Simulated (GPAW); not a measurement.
CH3NOSi: property calculation

CH3NOSi, computed with PBE/real-space grid, RKS, scalar-relativistic datasets (GPAW 26.7.0).

The geometry comes from this level: GFN2-xTB.

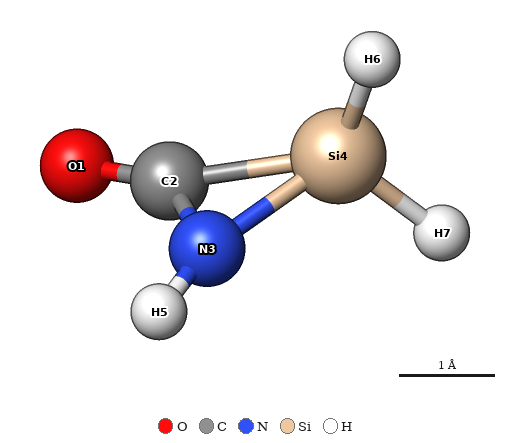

Figure 1. The structure as given in the input (ball-and-stick view, seen at a tilt; atoms are numbered from 1 in the order of the input). Bond lengths as drawn: C–N 1.34 Å, C–O 1.19 Å, C–Si 1.88 Å, H–N 1.01 Å, H–Si 1.45 Å and N–Si 1.77 Å.

Input file (calc.py):
```python
import numpy as np
from ase.io import read
from ase.units import Debye
from gpaw import GPAW

atoms = read('run.xyz')
atoms.center(vacuum=4.5)

gpaw_calc = GPAW(mode='fd', h=0.2, xc='PBE', maxiter=100, txt='-')
atoms.calc = gpaw_calc

energy = atoms.get_potential_energy()
print(f'Energy                  {energy:.5f} eV')
forces = atoms.get_forces()
print('Forces (eV/Ang)')
for symbol, f in zip(atoms.symbols, forces):
    print(f'{symbol:2} {f[0]:9.4f} {f[1]:9.4f} {f[2]:9.4f}')
dipole = atoms.get_dipole_moment() / Debye
print(f'Dipole = {np.linalg.norm(dipole):.3f} D')
homo, lumo = gpaw_calc.get_homo_lumo()
print(f'HOMO                    {homo:.3f} eV')
print(f'LUMO: {lumo:.3f} eV')
print(f'Gap: {lumo - homo:.3f} eV')
```

File run.xyz:
```
7

O     -1.129140    -1.947470     0.102960
C     -0.526680    -0.918050     0.052150
N      0.512060    -0.315680     0.650440
Si    -0.107790     0.805540    -0.567770
H      1.117520    -0.638010     1.394190
H     -0.697470     1.994190     0.022420
H      0.831500     1.019480    -1.654390
```

Launch command:
```bash
python3 calc.py
```

Log:
```
__  _  _
 | _ |_)|_||  |
 |__||  | ||/\| - 26.7.0

units:  Angstrom and eV
cores:  1
OpenMP: False

Versions:
  Python: 3.12.14
  ASE:    3.29.0
  Numpy:  2.5.5
  Scipy:  1.18.1
  Libxc:  7.0.0

Input parameters:
  mode=FD(),
  h=0.2,
  maxiter=100,
  xc=XC(name='PBE')

Diagonalizing LCAO Hamiltonian
Converting LCAO to fd mode
         .---------------------------.
        /|                           |
       / |                           |
      /  |                           |
     /   |                           |
    /    |                           |
   /     |                           |
  /      |                           |
 *       |                           |
 |       |                           |
 |       |        H  H               |
 |       |          N                |
 |       |     O C Si                |
 |       |            H              |
 |       |                           |
 |       .---------------------------.
 |      /                           /
 |     /                           /
 |    /                           /
 |   /                           /
 |  /                           /
 | /                           /
 |/                           /
 *---------------------------*

Atoms  # Å, Bohr magnetons
|   | symbol |        x |        y |        z |    initial magnetic moments |
|---|--------|----------|----------|----------|-----------------------------|
| 0 |      O | 4.500000 | 4.500000 | 6.257350 | ( 0.0000,  0.0000,  0.0000) |
| 1 |      C | 5.102460 | 5.529420 | 6.206540 | ( 0.0000,  0.0000,  0.0000) |
| 2 |      N | 6.141200 | 6.131790 | 6.804830 | ( 0.0000,  0.0000,  0.0000) |
| 3 |     Si | 5.521350 | 7.253010 | 5.586620 | ( 0.0000,  0.0000,  0.0000) |
| 4 |      H | 6.746660 | 5.809460 | 7.548580 | ( 0.0000,  0.0000,  0.0000) |
| 5 |      H | 4.931670 | 8.441660 | 6.176810 | ( 0.0000,  0.0000,  0.0000) |
| 6 |      H | 6.460640 | 7.466950 | 4.500000 | ( 0.0000,  0.0000,  0.0000) |

Unit cell  # Å
| periodic |         x |         y |         z |   lengths |    angles |
|----------|-----------|-----------|-----------|-----------|-----------|
|       no | 11.246660 |  0.000000 |  0.000000 | 11.246660 | 90.000000 |
|       no |  0.000000 | 12.941660 |  0.000000 | 12.941660 | 90.000000 |
|       no |  0.000000 |  0.000000 | 12.048580 | 12.048580 | 90.000000 |

Number of symmetries: 1
Symmetry operations  # r_c * U_cc + t_c -> r_c
|   | kind |            matrix            |
|---|------|------------------------------|
| 0 |  E   |  1, 0, 0,  0, 1, 0,  0, 0, 1 |

BZ-sampling:
  Number of BZ points: 1
  Number of IBZ points: 1

  Monkhorst-Pack size: [1, 1, 1]
  Monkhorst-Pack shift: [0, 0, 0]

K-points  # in reciprocal-cell coordinates
|   |                                coordinates |     weight |
|---|--------------------------------------------|------------|
| 0 | (  0.00000000,   0.00000000,   0.00000000) | 1.00000000 |

Uniform wave function grid shape: (np.int64(55), np.int64(63), np.int64(59))
Spin-components: 1 (collinear spins)
Bands:           18
Projectors:      29
Spin-degeneracy: 2
Datatype:        float64

  Storage: CPU
  Wave functions: 29_438_640 bytes (29_438_640 per core)

Parallelization:
  kpt:    1
  domain: 1
  band:   1

Density:
  Valence electrons: 22.0
  Components: 1
  Grid points: [56 64 60]
  Charge: 0.0  # |e|

Potential:
  Grid points: [56 64 60]

species:
  O:
    name:    Oxygen
    Z:       8.0
    valence: 6
    core:    2
    charge:  0.0  # [|e|]
    file:    O.PBE.gz
    compensation charges:
      type: gauss
      rc: 0.21  # [Å]
      lmax: 2
    cutoffs:
      filter: 1.17  # [Å]
      core: 0.83  # [Å]
    projectors
    | kind |    occ | energy [eV] | rcut [Å] |
    |------|--------|-------------|----------|
    |   2s |  2.000 |     -23.961 |    0.688 |
    |   2p |  4.000 |      -9.029 |    0.598 |
    |    s |        |       3.251 |    0.688 |
    |    p |        |      18.182 |    0.598 |
    |    d |        |       0.000 |    0.619 |

    Using partial waves for O as LCAO basis

  C:
    name:    Carbon
    Z:       6.0
    valence: 4
    core:    2
    charge:  0.0  # [|e|]
    file:    C.PBE.gz
    compensation charges:
      type: gauss
      rc: 0.20  # [Å]
      lmax: 2
    cutoffs:
      filter: 1.14  # [Å]
      core: 1.14  # [Å]
    projectors
    | kind |    occ | energy [eV] | rcut [Å] |
    |------|--------|-------------|----------|
    |   2s |  2.000 |     -13.751 |    0.635 |
    |   2p |  2.000 |      -5.284 |    0.635 |
    |    s |        |      13.461 |    0.635 |
    |    p |        |      21.927 |    0.635 |
    |    d |        |       0.000 |    0.635 |

    Using partial waves for C as LCAO basis

  N:
    name:    Nitrogen
    Z:       7.0
    valence: 5
    core:    2
    charge:  0.0  # [|e|]
    file:    N.PBE.gz
    compensation charges:
      type: gauss
      rc: 0.18  # [Å]
      lmax: 2
    cutoffs:
      filter: 1.11  # [Å]
      core: 0.96  # [Å]
    projectors
    | kind |    occ | energy [eV] | rcut [Å] |
    |------|--------|-------------|----------|
    |   2s |  2.000 |     -18.583 |    0.603 |
    |   2p |  3.000 |      -7.089 |    0.529 |
    |    s |        |       8.629 |    0.603 |
    |    p |        |      20.123 |    0.529 |
    |    d |        |       0.000 |    0.577 |

    Using partial waves for N as LCAO basis

  Si:
    name:    Silicon
    Z:       14.0
    valence: 4
    core:    10
    charge:  0.0  # [|e|]
    file:    Si.PBE.gz
    compensation charges:
      type: gauss
      rc: 0.33  # [Å]
      lmax: 2
    cutoffs:
      filter: 1.86  # [Å]
      core: 2.06  # [Å]
    projectors
    | kind |    occ | energy [eV] | rcut [Å] |
    |------|--------|-------------|----------|
    |   3s |  2.000 |     -10.812 |    1.058 |
    |   3p |  2.000 |      -4.081 |    1.058 |
    |    s |        |      16.399 |    1.058 |
    |    p |        |      23.130 |    1.058 |
    |    d |        |       0.000 |    1.058 |

    Using partial waves for Si as LCAO basis

  H:
    name:    Hydrogen
    Z:       1.0
    valence: 1
    core:    0
    charge:  0.0  # [|e|]
    file:    H.PBE.gz
    compensation charges:
      type: gauss
      rc: 0.15  # [Å]
      lmax: 2
    cutoffs:
      filter: 0.85  # [Å]
      core: 0.53  # [Å]
    projectors
    | kind |    occ | energy [eV] | rcut [Å] |
    |------|--------|-------------|----------|
    |   1s |  1.000 |      -6.494 |    0.476 |
    |    s |        |      20.717 |    0.476 |
    |    p |        |       0.000 |    0.476 |

    Using partial waves for H as LCAO basis

Reference energy: -12474.016658  # eV

eigensolver:
  PPCG
  Converge bands: occupied
  niter=2

density mixing:
  MSR1-Mixer
  Pratt-step length: 0.05
  Maximum mixing coefficient: 0.75
  Old densities: 10
  SVD Regularization: 0.005
  Good broyden scale: 1.0
  Trust region scale: 1.0
  Backstep threshold: 4.0
  History deletion threshold: 6.0
  Fourier metric: weight=20.0, sigma=0.015

occupation numbers:
  # Zero width

FastPoissonSolver using
    Stencil: 6*3+1=19 point O(h^6) finite-difference Laplacian
    FFT axes: []
    FST axes: [np.int64(0), np.int64(2), np.int64(1)]

xc functional:
  name: PBE with 2 nearest neighbor stencil
interpolation: tri-quintic # 5. degree polynomial

Initialization done in: 7.444 s

convergence criteria:
- Maximum [total energy] change in last 3 cyles: 0.0005 eV / valence electron
- Maximum integral of absolute [dens]ity change: 0.0001 electrons / valence electron
- Maximum integral of absolute [eigenst]ate change: 4e-08 eV^2 / valence electron
maximum number of iterations: 100

SCF iterations
|iter     |     time |      energy | eigst |  dens |
|---------|----------|-------------|-------|-------|
|iter:   1| 00:00:11 |  -42.727702 | +1.19 |       |
|iter:   2| 00:00:15 |  -42.043601 | +0.07 | -0.65 |
|iter:   3| 00:00:19 |  -39.174256 | +0.26 | -0.69 |
|iter:   4| 00:00:24 |  -39.084094 | +0.05 | -1.22 |
|iter:   5| 00:00:28 |  -39.037795 | -0.86 | -1.50 |
|iter:   6| 00:00:33 |  -39.035260 | -1.58 | -1.81 |
|iter:   7| 00:00:38 |  -39.035894c| -2.63 | -2.25 |
|iter:   8| 00:00:42 |  -39.036012c| -3.32 | -2.65 |
|iter:   9| 00:00:47 |  -39.036027c| -4.20 | -3.22 |
|iter:  10| 00:00:52 |  -39.036027c| -5.00 | -3.91 |
|iter:  11| 00:00:56 |  -39.036028c| -5.71 | -4.34c|
|iter:  12| 00:01:01 |  -39.036028c| -6.37 | -4.91c|
|iter:  13| 00:01:06 |  -39.036028c| -6.99 | -5.33c|
|iter:  14| 00:01:10 |  -39.036028c| -7.53c| -5.75c|

Converged in 14 steps
SCF loop duration: 62.538 s (4.467 s/step)
Energy contributions relative to reference atoms: (reference = -12474.016658)

Energy contributions:
  Kinetic:          49.661153
  Coulomb:         -51.638569
  Zero:              1.384218
  External:          0.000000
  Xc:              -38.442830
  Entropy:           0.000000
  Spinorbit:         0.000000
  ----------------------------
  Free energy:     -39.036028
  Extrapolated:    -39.036028

dipole moment: (0.440682, 0.594766, 0.055938)  # |e|*Ang

Fermi level: -3.846
Eigenvalues  # (at kpt = [0.000, 0.000, 0.000])
| band index |      eig [eV] | occ [0-2] |
|------------|---------------|-----------|
|          0 |       -26.308 |     2.000 |
|        ... |               |           |
|          3 |       -13.292 |     2.000 |
|          4 |       -11.315 |     2.000 |
|          5 |       -10.858 |     2.000 |
|          6 |       -10.494 |     2.000 |
|          7 |        -9.100 |     2.000 |
|          8 |        -8.776 |     2.000 |
|          9 |        -7.073 |     2.000 |
|         10 |        -5.623 |     2.000 |
|         11 |        -2.069 |     0.000 |
|         12 |        -1.069 |     0.000 |
|         13 |        -0.312 |     0.000 |
|         14 |        -0.121 |     0.000 |
|         15 |         0.039 |     0.000 |
|         16 |         0.662 |     0.000 |
|         17 |         1.309 |     0.000 |

Gap: 3.555 eV
Transition (v -> c):
  (s=0, k=0, n=10, [0.00, 0.00, 0.00]) -> (s=0, k=0, n=11, [0.00, 0.00, 0.00])
No difference between direct/indirect transitions
vacuum-level: 0.000  # V
Energy                  -39.03603 eV

Forces  # eV/Ang
|        x |        y |        z |
|----------|----------|----------|
| -0.66725 | -1.24631 |  0.11096 |  # O    0
|  0.03646 |  0.50261 | -0.22296 |  # C    1
|  0.26136 |  0.00021 |  0.21010 |  # N    2
|  0.01414 | -0.42467 |  0.26319 |  # Si   3
|  0.26141 | -0.12040 |  0.30209 |  # H    4
| -0.27214 |  0.75341 |  0.09681 |  # H    5
|  0.41787 |  0.33478 | -0.62354 |  # H    6

Force computation time: 0.200  # s
Forces (eV/Ang)
O    -0.6673   -1.2463    0.1110
C     0.0365    0.5026   -0.2230
N     0.2614    0.0002    0.2101
Si    0.0141   -0.4247    0.2632
H     0.2614   -0.1204    0.3021
H    -0.2721    0.7534    0.0968
H     0.4179    0.3348   -0.6235
Dipole = 3.566 D
HOMO                    -5.623 eV
LUMO: -2.069 eV
Gap: 3.555 eV
```

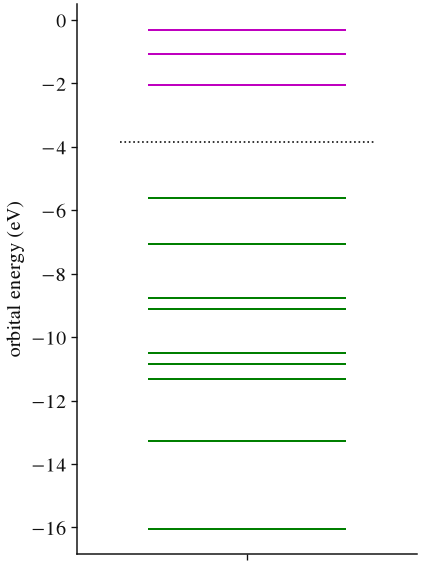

Figure 2. Orbital energies near the frontier; the dotted line parts filled from empty levels, and levels within 0.02 eV of each other stand side by side. Highest filled −5.62 eV, lowest empty −2.07 eV, 3.55 eV apart.

Summary:

- outcome: converged
- energy relative to the program's reference atoms: −39.0360 eV
- largest force: 1.418 eV/Å
- HOMO: −5.62 eV
- LUMO: −2.07 eV
- dipole moment: 3.57 D
- hardware: 1 thread of AMD EPYC (Zen 3), 189 GiB of memory available, shared host
- wall time: 73 s
- peak memory: 0.61 GiB
